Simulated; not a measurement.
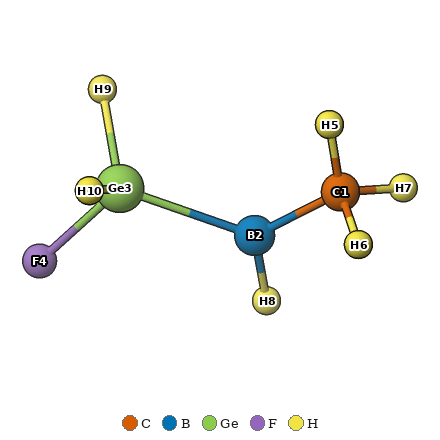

The system is CH₆BFGe, SMILES C[BH][GeH2][F]; the picture shows the reference structure. First axis: angle C1–B2–Ge3. Second axis: dihedral C1–B2–Ge3–F4. Nothing is relaxed (all other coordinates rigid). The grid has 9 × 10 points. Points are written as (first, second). Energies: kJ/mol, counted from the relaxed molecule at the same level. Energies and slopes of some neighbouring points disagree (a jump in structure or state, or too coarse a mesh). All numbers below come from RKS CAM-B3LYP-D4/def2-SVP.

Its coordinates:

| atom | x (Å) | y (Å) | z (Å) |
| --- | --- | --- | --- |
| C | -1.3390 | 0.7471 | -0.4388 |
| B | -0.4421 | -0.5100 | -0.2681 |
| Ge | 1.4250 | -0.4112 | 0.5940 |
| F | 2.2301 | -1.9594 | 0.4588 |
| H | -1.0531 | 1.6463 | 0.1247 |
| H | -1.2505 | 0.9945 | -1.5177 |
| H | -2.4082 | 0.5319 | -0.2859 |
| H | -0.8286 | -1.5735 | -0.6872 |
| H | 1.3749 | -0.1134 | 2.1055 |
| H | 2.3746 | 0.5965 | -0.0822 |

Range: angle C1–B2–Ge3 from 77.0 to 167.0°; dihedral C1–B2–Ge3–F4 from −180 to 144°.

> What landscape does the calculation give?

The lowest grid point is at (122.0°, 0°), −4.0 kJ/mol from the relaxed molecule at the same level. Some other grid points that lie below all their computed neighbours, which need not make them true minima: (122.0°, −180°) (4.0 kJ/mol higher). The highest grid point, (77.0°, 0°), lies 322 kJ/mol above the lowest.

| dihedral C1–B2–Ge3–F4 ↓, angle C1–B2–Ge3 → | 77.0 | 88.3 | 99.5 | 110.8 | 122.0 | 133.3 | 144.5 | 155.8 | 167.0 |
| --- | --- | --- | --- | --- | --- | --- | --- | --- | --- |
| 144 | 270 | 122 | 50 | 14 | 3 | 12 | 42 | 95 | 172 |
| 108 | 301 | 136 | 58 | 20 | 7 | 16 | 46 | 99 | 177 |
| 72 | 237 | 117 | 53 | 18 | 7 | 16 | 46 | 99 | 177 |
| 36 | 253 | 111 | 43 | 10 | 0 | 9 | 39 | 91 | 168 |
| 0 | 319 | 121 | 40 | 6 | −4 | 6 | 35 | 86 | 162 |
| −36 | 241 | 113 | 47 | 13 | 2 | 10 | 40 | 92 | 169 |
| −72 | 254 | 124 | 56 | 20 | 7 | 16 | 46 | 99 | 177 |
| −108 | 301 | 136 | 57 | 19 | 6 | 15 | 45 | 97 | 175 |
| −144 | 238 | 111 | 46 | 12 | 2 | 11 | 41 | 93 | 170 |
| −180 | 203 | 98 | 41 | 10 | 0 | 10 | 40 | 92 | 169 |

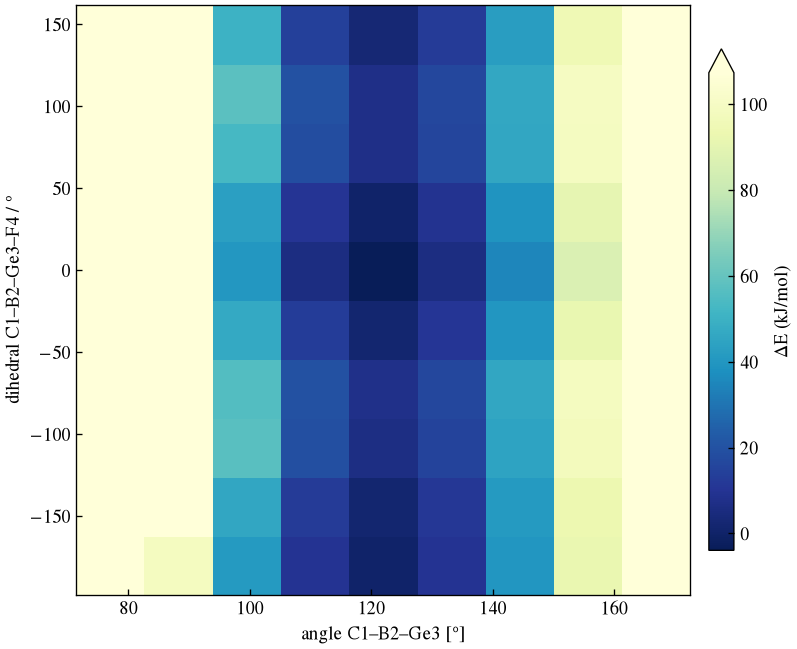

Drawn: one coloured cell a grid point, one colour for all values above the top of the scale.

Time for the 90 points that were run: 10 min on 1 thread of Arm Neoverse V2, with other jobs on the host.
